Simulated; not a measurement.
## Ligand exchange: CHBrClF + BH2(CH3) → C2H4ClF + BH2Br

Species: CHBrClF (bromochlorofluoromethane) `FC(Cl)Br`, singlet; BH2(CH3), singlet; C2H4ClF (1-chloro-1-fluoroethane) `CC(F)Cl`, singlet; BH2Br `BBr`, singlet. The partners trade Br for CH3: C–Br and B–CH3 bonds give way to C–CH3 and B–Br.

Shapes, held fixed at every level: PBE0-D4/def2-TZVP. Programs: an electronic-structure code. The zero-point and thermal change to 298 K, harmonic and unscaled (PBE0-D4/def2-TZVP), is +6.3 kJ/mol.

```tsv
level	kind	ΔH(298 K) (kJ/mol)	less CCSD(T)/def2-TZVPP
HF/def2-TZVPP	Hartree–Fock	-138.6	-9.6
PBE-D4/def2-TZVPP	GGA	-114.2	+14.8
r2SCAN-D4/def2-TZVPP	meta-GGA	-120.8	+8.2
r2SCAN0-D4/def2-TZVPP	global hybrid	-126.5	+2.5
MP2/def2-SVP	perturbation theory	-143.4	-14.4
CCSD/def2-SVP	coupled cluster or CI	-144.8	-15.8
CCSD/def2-TZVPP	coupled cluster or CI	-130.5	-1.5
CCSD(T)/def2-TZVPP	coupled cluster or CI	-129.0	0.0
```

The highest level, CCSD(T)/def2-TZVPP, gives ΔH(298 K) = -129.0 kJ/mol; the levels span -144.8 to -114.2. The column of differences is taken from that level and isn't an error. No measured value is set beside it here. Relativity is left out for Br. Outer-core shells of Br are correlated in most correlated rows, in sets that cover them unevenly.

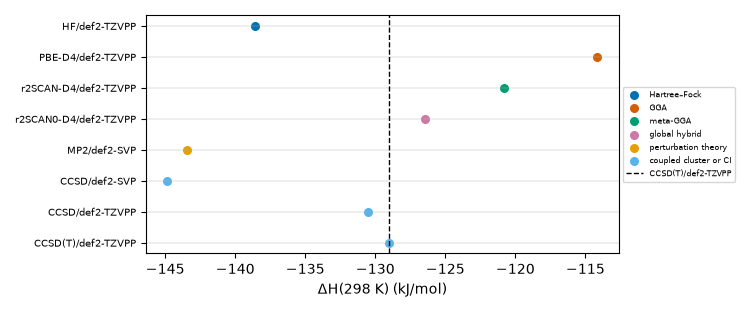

The values of the table, level by level.

Cost: 24 timed runs behind this (inputs of 4 to 8 atoms) took 0.81 to 86 s of wall time each (median 3.2 s), on 2 threads (processor not recorded). For example: PBE-D4/def2-TZVPP single point (4 runs), 1.4 to 2 s each; PBE0-D4/def2-TZVP vibrational analysis (4 runs), 18 to 86 s each. Each time covers all that its run computed. The program was a development build.
